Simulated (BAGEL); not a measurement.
# One shape, several levels: N2H4 (hydrazine)

We compute a comparison of 4 runs (HF/STO-3G, HF/3-21G, HF/cc-pVTZ, FCI/STO-3G) of N2H4 (hydrazine). 

The calculation is run with BAGEL 1.2.2.

8 further runs of the same task are left out: 8 set aside as unsound or not needed.

### 1 Starting point

N2H4: 6 atoms, total charge 0, spin state singlet. SMILES: `NN`. The N1–H4 distance was set to 1.314 Å, away from the relaxed value.

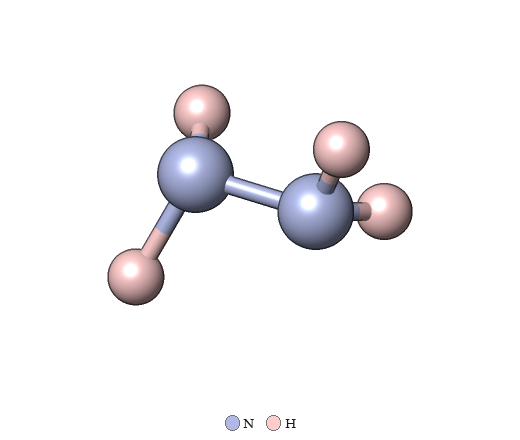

The structure, seen from a chosen angle (nitrogen light blue, hydrogen pink).

### 2 A single-point energy at HF/STO-3G (density fitting with qzvpp-jkfit) (run 1)

input.json

```json
{ "bagel": [

{
  "title": "molecule",
  "basis": "sto-3g",
  "df_basis": "qzvpp-jkfit",
  "angstrom": true,
  "geometry": [
    { "atom": "N", "xyz": [      -0.307240,      -0.506550,       0.351480 ] },
    { "atom": "N", "xyz": [       0.275160,       0.778950,       0.245480 ] },
    { "atom": "H", "xyz": [      -1.248340,      -0.542450,      -0.024920 ] },
    { "atom": "H", "xyz": [       0.438700,      -1.352200,      -0.322700 ] },
    { "atom": "H", "xyz": [      -0.068240,       1.299850,      -0.554120 ] },
    { "atom": "H", "xyz": [       0.049360,       1.298050,       1.082680 ] }
  ]
},

{
  "title": "hf"
},

{
  "title": "print",
  "file": "orbitals.molden",
  "orbitals": true
}

]}
```

On the command line:

```
$ BAGEL_NUM_THREADS=1 BAGEL input.json > input.out
```

The program printed:

```text
* using 1 threads per process

  ===============================================================
  ===============================================================

  *** Geometry ***

  { "atom" : "N", "xyz" : [     -0.580599,     -0.957241,      0.664201 ] },
  { "atom" : "N", "xyz" : [      0.519977,      1.472002,      0.463890 ] },
  { "atom" : "H", "xyz" : [     -2.359021,     -1.025082,     -0.047092 ] },
  { "atom" : "H", "xyz" : [      0.829023,     -2.555288,     -0.609815 ] },
  { "atom" : "H", "xyz" : [     -0.128955,      2.456361,     -1.047135 ] },
  { "atom" : "H", "xyz" : [      0.093277,      2.452959,      2.045969 ] },

  Number of auxiliary basis functions:      226

  Since a DF basis is specified, we compute 2- and 3-index integrals:
    o Being stored without compression. Storage requirement is 0.000 GB

  Number of basis functions:       14
  Number of electrons      :       18

    * METHOD: MOLECULE                             0.04

  *** RHF ***

  === Nuclear Repulsion ===
    40.7160957070

      * DIIS with orbital gradients will be used.

  === RHF iteration (sto-3g) ===
      0       -109.67724508          0.01361734           0.00
      1       -109.69078002          0.00295587           0.00
      2       -109.69204495          0.00122931           0.00
      3       -109.69235028          0.00028709           0.00
      4       -109.69236618          0.00008816           0.00
      5       -109.69236752          0.00002143           0.00
      6       -109.69236761          0.00000654           0.00
      7       -109.69236762          0.00000082           0.00
      8       -109.69236762          0.00000019           0.00
      9       -109.69236762          0.00000006           0.00
     10       -109.69236762          0.00000002           0.00
     11       -109.69236762          0.00000000           0.00
    * SCF iteration converged.

    * Permanent dipole moment:
           (    0.603716,    -0.263651,     0.518543) a.u.

    * METHOD: HF                                   0.04

    * METHOD: PRINT                                0.00

  ===============================================================
```

Wall time 0.3 s (1 thread of Intel Xeon Platinum 8488C (Sapphire Rapids), shared host).

### 3 A single-point energy at HF/3-21G (density fitting with qzvpp-jkfit) (run 2)

Edit input.json of step 2 so:

```diff
@@ -4,5 +4,5 @@
   "title": "molecule",
-  "basis": "sto-3g",
+  "basis": "3-21g",
   "df_basis": "qzvpp-jkfit",
-  "angstrom": true,
+  "angstrom": "true",
   "geometry": [
@@ -24,3 +24,3 @@
   "file": "orbitals.molden",
-  "orbitals": true
+  "orbitals": "true"
 }
```

On the command line:

```
$ BAGEL_NUM_THREADS=1 BAGEL input.json > input.out
```

The program printed:

```text
* using 1 threads per process

  ===============================================================
  ===============================================================

  *** Geometry ***

  { "atom" : "N", "xyz" : [     -0.580599,     -0.957241,      0.664201 ] },
  { "atom" : "N", "xyz" : [      0.519977,      1.472002,      0.463890 ] },
  { "atom" : "H", "xyz" : [     -2.359021,     -1.025082,     -0.047092 ] },
  { "atom" : "H", "xyz" : [      0.829023,     -2.555288,     -0.609815 ] },
  { "atom" : "H", "xyz" : [     -0.128955,      2.456361,     -1.047135 ] },
  { "atom" : "H", "xyz" : [      0.093277,      2.452959,      2.045969 ] },

  Number of auxiliary basis functions:      226

  Since a DF basis is specified, we compute 2- and 3-index integrals:
    o Being stored without compression. Storage requirement is 0.001 GB

  Number of basis functions:       26
  Number of electrons      :       18

    * METHOD: MOLECULE                             0.04

  *** RHF ***

  === Nuclear Repulsion ===
    40.7160957070

      * DIIS with orbital gradients will be used.

  === RHF iteration (3-21g) ===
      0       -110.43154520          0.03604432           0.00
      1       -110.48980847          0.01440455           0.00
      2       -110.50144404          0.00246227           0.00
      3       -110.50203176          0.00058687           0.00
      4       -110.50209019          0.00028073           0.00
      5       -110.50210283          0.00005296           0.00
      6       -110.50210359          0.00002097           0.00
      7       -110.50210371          0.00000396           0.00
      8       -110.50210371          0.00000083           0.00
      9       -110.50210371          0.00000024           0.00
     10       -110.50210371          0.00000008           0.00
     11       -110.50210371          0.00000002           0.00
     12       -110.50210371          0.00000001           0.00
    * SCF iteration converged.

    * Permanent dipole moment:
           (    0.723755,    -0.328151,     0.614588) a.u.

    * METHOD: HF                                   0.06

    * METHOD: PRINT                                0.00

  ===============================================================
```

Wall time 0.34 s (1 thread of Intel Xeon Platinum 8488C (Sapphire Rapids), shared host).

Run 3 isn't shown in full; the table further down has it.

### 4 The energy at FCI/STO-3G (density fitting with qzvpp-jkfit) (run 4)

job.json

```json
{ "bagel": [

{
  "title": "molecule",
  "basis": "sto-3g",
  "df_basis": "qzvpp-jkfit",
  "angstrom": true,
  "geometry": [
    { "atom": "N", "xyz": [      -0.307240,      -0.506550,       0.351480 ] },
    { "atom": "N", "xyz": [       0.275160,       0.778950,       0.245480 ] },
    { "atom": "H", "xyz": [      -1.248340,      -0.542450,      -0.024920 ] },
    { "atom": "H", "xyz": [       0.438700,      -1.352200,      -0.322700 ] },
    { "atom": "H", "xyz": [      -0.068240,       1.299850,      -0.554120 ] },
    { "atom": "H", "xyz": [       0.049360,       1.298050,       1.082680 ] }
  ]
},

{ "title": "hf" },

{ "title": "fci", "nstate": 1, "ncore": 2 }

]}
```

On the command line:

```
$ BAGEL_NUM_THREADS=1 BAGEL job.json > job.out
```

The program printed:

```text
* using 1 threads per process

  ===============================================================
  ===============================================================

  *** Geometry ***

  { "atom" : "N", "xyz" : [     -0.580599,     -0.957241,      0.664201 ] },
  { "atom" : "N", "xyz" : [      0.519977,      1.472002,      0.463890 ] },
  { "atom" : "H", "xyz" : [     -2.359021,     -1.025082,     -0.047092 ] },
  { "atom" : "H", "xyz" : [      0.829023,     -2.555288,     -0.609815 ] },
  { "atom" : "H", "xyz" : [     -0.128955,      2.456361,     -1.047135 ] },
  { "atom" : "H", "xyz" : [      0.093277,      2.452959,      2.045969 ] },

  Number of auxiliary basis functions:      226

[... 21 lines left out ...]
    * SCF iteration converged.
[... 1 line left out ...]
    * Permanent dipole moment:
[... 8 lines left out ...]
  Performs exactly the same way as Knowles & Handy 1984 CPL

  o alpha-beta strings
      length:          1584
  o size of the space
      determinant space:  627264
      spin-adapted space: 169884

  o single displacement lists (alpha)
      length:         33264
  o single displacement lists (beta)
      length:         33264

     guess   0:   closed 1111111.....         open ............

  === FCI iteration ===

      0  0      -109.69236762     6.33e-04      1.28
      1  0      -109.81687329     2.36e-04      1.27
      2  0      -109.82940384     8.49e-05      1.35
[... 16 lines of this table left out ...]
     19  0 *    -109.83098400     4.96e-11      1.30

     * ci vector, state   0, <S^2> = 0.0000
       2222222.....    -0.9572168013
       2222.222....     0.0813771717
       222222.2....     0.0644744367
       2222a2b2....     0.0625322194
       2222b2a2....     0.0625322194

    * METHOD: FCI                                 26.99

  ===============================================================
```

Wall time 27 s (1 thread of Intel Xeon Platinum 8488C (Sapphire Rapids), shared host); peak memory 0.98 GiB.

### 5 The series

```tsv
run	level	number of roots	frozen core orbitals	energy (Eh)	dipole moment (D)	HOMO energy (eV)	LUMO energy (eV)	wall time
1	HF/STO-3G (density fitting with qzvpp-jkfit)	–	–	-109.692368	2.13	-8.79	11.49	0.3 s
2	HF/3-21G (density fitting with qzvpp-jkfit)	–	–	-110.502104	2.55	-10.36	5.87	0.34 s
3	HF/cc-pVTZ (density fitting with qzvpp-jkfit)	–	–	-111.174272	1.99	-10.70	3.58	1 s
4	FCI/STO-3G (density fitting with qzvpp-jkfit)	1	2	-109.830984	–	–	–	27 s
```

### 6 Summary of results

| quantity | value |
| --- | --- |
| run 4: total energy | -109.83098 Eh |

**Reading.** Against full CI in this basis: HF +138.6 mEh. Over runs 1, 2, 3 the dipole moment (its size) runs from 1.99 D (HF/cc-pVTZ) to 2.55 D (HF/3-21G). Over runs 1, 2, 3 the HOMO–LUMO gap runs from 14.28 eV (HF/cc-pVTZ) to 20.28 eV (HF/STO-3G). In runs 1, 4 the basis is minimal, so the values are rough. All runs together took 29 s, the longest 27 s.
